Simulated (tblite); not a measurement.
# Al$_{3}$N$_{3}$H$_{5}$O: geometry relaxation (part 1 of 2)

The run: geometry relaxation of Al$_{3}$N$_{3}$H$_{5}$O, multiplicity 2. Method and program: GFN2-xTB geometry optimisation, gas phase (tblite 0.8.0).

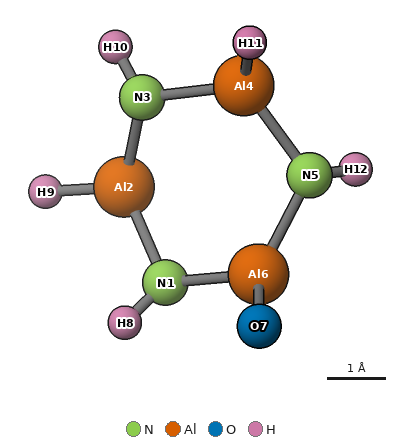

**Figure 1.** The structure as given in the input (ball-and-stick view, seen at a tilt; atoms are numbered from 1 in the order of the input). Sticks mark near contacts.

## Results in brief

```tsv
quantity	value
outcome	converged
total energy	−508.7611 eV
hardware	1 CPU thread, shared host
wall time	4 s
peak memory	0.17 GiB
```

## The input
```
{"job": {"kind": "relax", "xc": "GFN2-xTB", "basis": "xTB"}, "charge": 0, "multiplicity": 2}
N     -1.659247    -0.037230     1.397342
Al    -0.141334    -0.869595     0.567009
N      0.759957     0.170716    -0.758612
Al     1.056707     2.029882    -0.371438
N      0.114860     2.694156     1.175807
Al    -1.576657     1.865584     1.564694
O     -3.083109     2.808667     0.986302
H     -2.587258    -0.438695     1.151707
H     -0.271192    -2.345819     0.273746
H      1.520049    -0.308739    -1.272252
H      1.106198     2.990900    -1.554568
H      0.713527     2.920486     1.991421
```

The first line tells a small driver script what to run in tblite; the rest is the geometry in Å.

Launch command:
```bash
OMP_NUM_THREADS=1 python <driver script> task.json out
```

## What the program printed
```
step      E/eV     max force
  0    -506.51103    3.722
  1    -507.15985    3.104
  2    -507.80847    5.979
  3    -508.07769    1.049
  4    -508.24258    0.803
  5    -508.42065    0.558
  6    -508.43829    0.377
  7    -508.45482    0.357
  8    -508.46860    0.406
  9    -508.49932    0.673
 10    -508.52937    0.657
 11    -508.56163    0.517
 12    -508.57959    0.305
 13    -508.58926    0.333
 14    -508.59761    0.250
 15    -508.60421    0.253
 16    -508.61119    0.211
 17    -508.61585    0.261
 18    -508.62252    0.203
 19    -508.62572    0.149
 20    -508.62740    0.110
 21    -508.62854    0.105
 22    -508.63043    0.142
 23    -508.63314    0.164
 24    -508.63639    0.170
 25    -508.63886    0.126
 26    -508.64052    0.126
 27    -508.64161    0.121
 28    -508.64264    0.084
 29    -508.64387    0.108
 30    -508.64515    0.116
 31    -508.64656    0.120
 32    -508.64780    0.113
 33    -508.64878    0.091
 34    -508.64960    0.088
 35    -508.65046    0.094
 36    -508.65142    0.099
 37    -508.65258    0.088
 38    -508.65388    0.133
 39    -508.65522    0.145
 40    -508.65654    0.107
 41    -508.65769    0.089
 42    -508.65860    0.086
 43    -508.65967    0.100
 44    -508.66108    0.118
 45    -508.66271    0.149
 46    -508.66460    0.136
 47    -508.66625    0.096
 48    -508.66764    0.098
 49    -508.66865    0.121
 50    -508.67023    0.158
 51    -508.67205    0.186
 52    -508.67501    0.187
 53    -508.67857    0.227
 54    -508.68146    0.150
 55    -508.68325    0.142
 56    -508.68488    0.132
 57    -508.68652    0.149
 58    -508.69196    0.217
 59    -508.69740    0.279
 60    -508.70825    0.275
 61    -508.71312    0.224
 62    -508.71500    0.380
 63    -508.71849    0.151
 64    -508.72059    0.102
 65    -508.72773    0.270
 66    -508.73090    0.126
 67    -508.73420    0.171
 68    -508.73533    0.089
 69    -508.73625    0.148
 70    -508.73835    0.098
 71    -508.74034    0.110
 72    -508.74279    0.119
 73    -508.74512    0.106
 74    -508.74655    0.073
 75    -508.74743    0.067
 76    -508.74836    0.178
 77    -508.74929    0.084
 78    -508.75002    0.071
 79    -508.75034    0.041
 80    -508.75046    0.035
 81    -508.75061    0.027
 82    -508.75076    0.040
 83    -508.75093    0.036
 84    -508.75111    0.044
 85    -508.75134    0.049
 86    -508.75164    0.048
 87    -508.75200    0.055
 88    -508.75237    0.052
 89    -508.75267    0.052
 90    -508.75293    0.046
 91    -508.75323    0.057
 92    -508.75358    0.056
 93    -508.75396    0.054
 94    -508.75440    0.060
 95    -508.75496    0.086
 96    -508.75572    0.116
 97    -508.75665    0.104
 98    -508.75753    0.063
 99    -508.75816    0.069
100    -508.75851    0.080
101    -508.75889    0.068
102    -508.75915    0.043
103    -508.75934    0.036
104    -508.75948    0.028
105    -508.75960    0.031
106    -508.75970    0.025
107    -508.75980    0.025
108    -508.75993    0.031
109    -508.76010    0.034
110    -508.76031    0.034
111    -508.76053    0.037
112    -508.76069    0.035
113    -508.76080    0.032
114    -508.76088    0.028
115    -508.76097    0.026
116    -508.76107    0.025
117    -508.76112    0.018
118    -508.76114    0.008
```

## Trajectory as extended XYZ (Å, eV, eV/Å), 31 frames, from step=0 to step=118
```
12
Properties=species:S:1:pos:R:3:forces:R:3 step=0 energy=-506.51103
N    -1.6592   -0.0372    1.3973    0.9440   0.1380  -0.2760
Al   -0.1413   -0.8696    0.5670   -1.4920   1.5540  -1.4690
N     0.7600    0.1707   -0.7586    0.9280   0.4370   1.6020
Al    1.0567    2.0299   -0.3714   -2.3340  -0.8260   0.5310
N     0.1149    2.6942    1.1758    0.6680  -1.2770   0.0530
Al   -1.5767    1.8656    1.5647   -2.2840   1.2060  -2.6800
O    -3.0831    2.8087    0.9863    2.9350  -1.7130   1.4950
H    -2.5873   -0.4387    1.1517    0.8080   0.3930   0.4610
H    -0.2712   -2.3458    0.2737    0.2870  -0.2750   0.3420
H     1.5200   -0.3087   -1.2723   -0.4930   0.1900   0.1790
H     1.1062    2.9909   -1.5546    0.4280  -0.0020   0.1080
H     0.7135    2.9205    1.9914   -0.3970   0.1750  -0.3470
12
Properties=species:S:1:pos:R:3:forces:R:3 step=4 energy=-508.24258
N    -1.5989   -0.0070    1.3745    0.1870   0.3660  -0.1880
Al   -0.2477   -0.7945    0.4537   -0.3660  -0.2400  -0.6740
N     0.8274    0.1961   -0.6491    0.2710  -0.0100   0.4240
Al    0.8957    1.9939   -0.3508   -0.4800   0.1550  -0.3050
N     0.1373    2.5886    1.1816   -0.1940  -0.5800   0.3440
Al   -1.6310    1.8897    1.3981    0.1110   0.0040  -0.6550
O    -2.9620    2.7436    1.0677    0.3690  -0.1450   0.2990
H    -2.5256   -0.4072    1.1900    0.2450   0.2000   0.3290
H    -0.2477   -2.3415    0.3035    0.1240   0.3370   0.2000
H     1.4845   -0.2936   -1.2575   -0.0920   0.0660   0.0400
H     1.1357    2.9762   -1.5331    0.0830  -0.2740   0.2890
H     0.6847    2.9360    1.9726   -0.2580   0.1210  -0.1030
12
Properties=species:S:1:pos:R:3:forces:R:3 step=8 energy=-508.46860
N    -1.5598    0.0304    1.3251   -0.0240  -0.0940  -0.3460
Al   -0.3090   -0.8102    0.3424    0.0240   0.1810   0.0020
N     0.8759    0.1964   -0.5804   -0.0310   0.0640  -0.1420
Al    0.8124    1.9997   -0.3800    0.0460  -0.2110   0.3430
N     0.1326    2.4890    1.2243    0.1870  -0.1100  -0.1240
Al   -1.6067    1.8775    1.3015    0.0010  -0.0810   0.1460
O    -2.9332    2.7466    1.1125   -0.1510   0.2190  -0.0160
H    -2.4923   -0.3730    1.2603   -0.0630   0.0520   0.3130
H    -0.2286   -2.3066    0.3342    0.0150  -0.3080   0.0040
H     1.4725   -0.2796   -1.2509    0.1350   0.0220  -0.0280
H     1.1502    2.9436   -1.5006    0.0140   0.1270  -0.1880
H     0.6386    2.9666    1.9627   -0.1520   0.1390   0.0370
12
Properties=species:S:1:pos:R:3:forces:R:3 step=12 energy=-508.57959
N    -1.5838    0.0277    1.1735   -0.1400   0.2700  -0.0220
Al   -0.3038   -0.8461    0.2651   -0.1200   0.0110   0.0730
N     0.8894    0.1871   -0.6137    0.0270  -0.0380  -0.1080
Al    0.8433    1.9807   -0.3563    0.0220   0.0370   0.0180
N     0.1658    2.4092    1.2636   -0.1730   0.1040   0.0420
Al   -1.6296    1.8809    1.3067    0.0660   0.0210  -0.1880
O    -2.9342    2.8124    1.1374    0.2540  -0.0470   0.1160
H    -2.4976   -0.3330    1.4303    0.0180  -0.1830   0.0890
H    -0.2149   -2.3534    0.3554    0.0470  -0.0770  -0.0360
H     1.5278   -0.2630   -1.2631    0.1220   0.0020  -0.0490
H     1.1465    2.9388   -1.5168   -0.0460  -0.0960   0.1580
H     0.5437    3.0391    1.9690   -0.0750  -0.0050  -0.0930
12
Properties=species:S:1:pos:R:3:forces:R:3 step=16 energy=-508.61119
N    -1.6273    0.0514    1.1112    0.0670  -0.1530  -0.0510
Al   -0.3238   -0.8533    0.2438   -0.0010   0.0420  -0.0030
N     0.8959    0.1743   -0.6370   -0.0530  -0.0560   0.0270
Al    0.8509    1.9693   -0.3388   -0.0300  -0.2000   0.0580
N     0.1561    2.3953    1.2770    0.1120   0.1180  -0.1260
Al   -1.6196    1.8854    1.2733    0.0080  -0.0600  -0.0310
O    -2.9010    2.8403    1.1682   -0.0880   0.1860   0.0440
H    -2.4758   -0.3449    1.5071    0.0410  -0.1140  -0.0090
H    -0.2020   -2.3744    0.3566   -0.0070   0.1530  -0.0300
H     1.5671   -0.2544   -1.2736   -0.0310   0.0260   0.0550
H     1.1382    2.9218   -1.4934   -0.0060   0.0170   0.0650
H     0.4938    3.0696    1.9568   -0.0130   0.0420   0.0020
12
Properties=species:S:1:pos:R:3:forces:R:3 step=20 energy=-508.62740
N    -1.6424    0.0438    1.0898   -0.0010   0.0250   0.0460
Al   -0.3318   -0.8509    0.2411    0.0060  -0.0100  -0.0660
N     0.8875    0.1547   -0.6445    0.0470   0.0090   0.0110
Al    0.8538    1.9367   -0.3296    0.0040   0.0380  -0.0290
N     0.1559    2.4207    1.2586   -0.0570   0.0040   0.0320
Al   -1.6210    1.8851    1.2500   -0.0970  -0.0090   0.0500
O    -2.8840    2.8764    1.1924    0.0490   0.0610   0.0200
H    -2.4566   -0.3833    1.5265    0.0470  -0.0340  -0.0330
H    -0.1976   -2.3552    0.3477   -0.0030  -0.0580   0.0050
H     1.5801   -0.2501   -1.2701   -0.0090  -0.0650  -0.0020
H     1.1313    2.9130   -1.4621    0.0260   0.0090  -0.0070
H     0.4772    3.0895    1.9514   -0.0130   0.0300  -0.0280
12
Properties=species:S:1:pos:R:3:forces:R:3 step=24 energy=-508.63639
N    -1.6437    0.0431    1.0821    0.1460  -0.0100  -0.0870
Al   -0.3395   -0.8534    0.2109   -0.0080  -0.0830   0.1300
N     0.9036    0.1473   -0.6436   -0.0150   0.0190  -0.0070
Al    0.8512    1.9277   -0.3254   -0.0220   0.0900   0.0650
N     0.1345    2.4307    1.2563   -0.1280  -0.0730  -0.0620
Al   -1.6529    1.8777    1.2556    0.1250   0.0630   0.0520
O    -2.8596    2.9368    1.2188    0.0150   0.0470   0.0200
H    -2.4246   -0.4210    1.5343   -0.0810  -0.0700   0.0160
H    -0.1963   -2.3652    0.3443   -0.0380   0.0640  -0.0410
H     1.5863   -0.2739   -1.2682    0.0260  -0.0330  -0.0200
H     1.1400    2.9129   -1.4479    0.0260  -0.0020  -0.0160
H     0.4536    3.1176    1.9339   -0.0450  -0.0120  -0.0500
12
Properties=species:S:1:pos:R:3:forces:R:3 step=28 energy=-508.64264
N    -1.6316    0.0403    1.0893   -0.0550   0.0050   0.0420
Al   -0.3327   -0.8573    0.2208    0.0700   0.0400   0.0190
N     0.9066    0.1474   -0.6434   -0.0030   0.0140   0.0180
Al    0.8494    1.9321   -0.3213   -0.0010  -0.0300  -0.0780
N     0.1085    2.4387    1.2443    0.0520  -0.0240   0.0050
Al   -1.6612    1.8793    1.2726   -0.0570  -0.0400  -0.0090
O    -2.8443    2.9674    1.2314    0.0370  -0.0070   0.0430
H    -2.4159   -0.4503    1.5171    0.0240   0.0390  -0.0300
H    -0.2042   -2.3646    0.3336   -0.0220  -0.0340  -0.0240
H     1.5844   -0.2910   -1.2653   -0.0160   0.0410   0.0330
H     1.1496    2.9158   -1.4447    0.0270  -0.0140   0.0080
H     0.4438    3.1224    1.9167   -0.0570   0.0100  -0.0260
12
Properties=species:S:1:pos:R:3:forces:R:3 step=32 energy=-508.64780
N    -1.6273    0.0395    1.0916    0.0010  -0.0660   0.0270
Al   -0.3134   -0.8550    0.2358   -0.0930  -0.0590   0.0230
N     0.9118    0.1503   -0.6373    0.0100  -0.0410   0.0160
Al    0.8430    1.9301   -0.3329    0.0240   0.0520   0.0160
N     0.0943    2.4269    1.2315    0.0120   0.0150   0.0100
Al   -1.6782    1.8694    1.2828    0.0060   0.0110  -0.0220
O    -2.8150    3.0058    1.2653    0.0120  -0.0190   0.0460
H    -2.4038   -0.4710    1.5069   -0.0320   0.0100  -0.0060
H    -0.2185   -2.3723    0.3150    0.0010   0.0400  -0.0060
H     1.5852   -0.2950   -1.2548    0.0590   0.0120  -0.0290
H     1.1705    2.9138   -1.4401    0.0280   0.0290  -0.0500
H     0.4038    3.1378    1.8874   -0.0280   0.0170  -0.0250
12
Properties=species:S:1:pos:R:3:forces:R:3 step=36 energy=-508.65142
N    -1.6330    0.0298    1.0910    0.0000   0.0360   0.0250
Al   -0.3181   -0.8624    0.2412    0.0290   0.0480  -0.0820
N     0.9171    0.1426   -0.6305    0.0080   0.0300   0.0110
Al    0.8468    1.9318   -0.3382    0.0440  -0.0430  -0.0160
N     0.0920    2.4165    1.2266   -0.0300   0.0230  -0.0490
Al   -1.6831    1.8616    1.2781    0.0330  -0.0350   0.0300
O    -2.7922    3.0238    1.3018   -0.0020  -0.0260   0.0220
H    -2.4063   -0.4766    1.5132   -0.0830  -0.0260   0.0110
H    -0.2256   -2.3739    0.3034    0.0030  -0.0440   0.0070
H     1.6011   -0.2866   -1.2519   -0.0230   0.0160   0.0390
H     1.1897    2.9164   -1.4474    0.0090  -0.0160   0.0010
H     0.3641    3.1573    1.8641    0.0110   0.0390   0.0010
12
Properties=species:S:1:pos:R:3:forces:R:3 step=40 energy=-508.65654
N    -1.6311    0.0126    1.1303   -0.0400  -0.0550  -0.0510
Al   -0.3182   -0.8598    0.2461   -0.0440  -0.0240   0.0110
N     0.9240    0.1441   -0.6131    0.0090   0.0470  -0.0110
Al    0.8663    1.9353   -0.3515   -0.0250   0.0810  -0.0090
N     0.0769    2.4293    1.1948    0.0320   0.0370  -0.0250
Al   -1.6829    1.8418    1.2971   -0.0050   0.0030   0.0570
O    -2.7662    3.0292    1.3525    0.0050  -0.0490   0.0150
H    -2.4402   -0.4971    1.4845    0.0410   0.0420  -0.0100
H    -0.2405   -2.3792    0.2836    0.0070   0.0300  -0.0070
H     1.6087   -0.2790   -1.2358    0.0100  -0.0410   0.0090
H     1.2242    2.9211   -1.4648    0.0090  -0.0860   0.0630
H     0.3315    3.1820    1.8275    0.0020   0.0150  -0.0410
12
Properties=species:S:1:pos:R:3:forces:R:3 step=44 energy=-508.66108
N    -1.6444   -0.0052    1.1281   -0.0070   0.0550  -0.0320
Al   -0.3269   -0.8614    0.2380    0.0620   0.0330  -0.0260
N     0.9317    0.1509   -0.6039   -0.0480  -0.0640   0.0040
Al    0.8752    1.9438   -0.3579   -0.0200  -0.1060   0.0250
N     0.0668    2.4437    1.1674   -0.0660   0.0080   0.0670
Al   -1.6801    1.8229    1.3197    0.0310  -0.0470   0.0010
O    -2.7364    3.0310    1.4107   -0.0410  -0.0200   0.0360
H    -2.4569   -0.5079    1.4823    0.0250   0.0150  -0.0130
H    -0.2478   -2.3802    0.2653    0.0120   0.0200  -0.0200
H     1.6230   -0.2800   -1.2170   -0.0370  -0.0120   0.0460
H     1.2584    2.9032   -1.4633    0.0600   0.0580  -0.0820
H     0.2898    3.2195    1.7818    0.0290   0.0580  -0.0070
12
Properties=species:S:1:pos:R:3:forces:R:3 step=48 energy=-508.66764
N    -1.6628   -0.0254    1.1162    0.0430   0.0420  -0.0070
Al   -0.3332   -0.8600    0.2244   -0.0510  -0.0460   0.0510
N     0.9356    0.1493   -0.5840   -0.0010   0.0080  -0.0210
Al    0.8813    1.9421   -0.3649    0.0170   0.0390  -0.0070
N     0.0335    2.4720    1.1343    0.0440  -0.0390  -0.0490
Al   -1.6754    1.7861    1.3618   -0.0410   0.0640  -0.0290
O    -2.6874    3.0251    1.5281   -0.0740  -0.0230   0.0600
H    -2.4765   -0.5254    1.4694    0.0080  -0.0170  -0.0220
H    -0.2591   -2.3747    0.2247    0.0170  -0.0440  -0.0210
H     1.6399   -0.2898   -1.1728    0.0130  -0.0340  -0.0150
H     1.3376    2.8821   -1.4767    0.0000  -0.0250   0.0430
H     0.2191    3.2990    1.6906    0.0250   0.0750   0.0170
12
Properties=species:S:1:pos:R:3:forces:R:3 step=52 energy=-508.67501
N    -1.6686   -0.0171    1.1036   -0.0050  -0.0560   0.0290
Al   -0.3460   -0.8670    0.2268    0.0970  -0.0110  -0.0890
N     0.9271    0.1419   -0.5835    0.0240  -0.0090   0.0210
Al    0.8883    1.9370   -0.3646   -0.0070  -0.0470   0.0430
N     0.0178    2.5112    1.1078    0.0030   0.0610   0.0250
Al   -1.6804    1.7874    1.3817    0.1100   0.0670  -0.0170
O    -2.6956    3.0054    1.6279   -0.1390   0.0710   0.0690
H    -2.4715   -0.5469    1.4420    0.0050   0.0770   0.0010
H    -0.2542   -2.3812    0.1880   -0.0160  -0.0420   0.0130
H     1.6447   -0.3195   -1.1413   -0.0320   0.0220   0.0020
H     1.3916    2.8592   -1.4656    0.0150   0.0170   0.0030
H     0.1993    3.3699    1.6284   -0.0550  -0.1490  -0.0990
```

Hardware used: one thread of Intel Xeon 6975P-C. The machine was shared with other jobs.
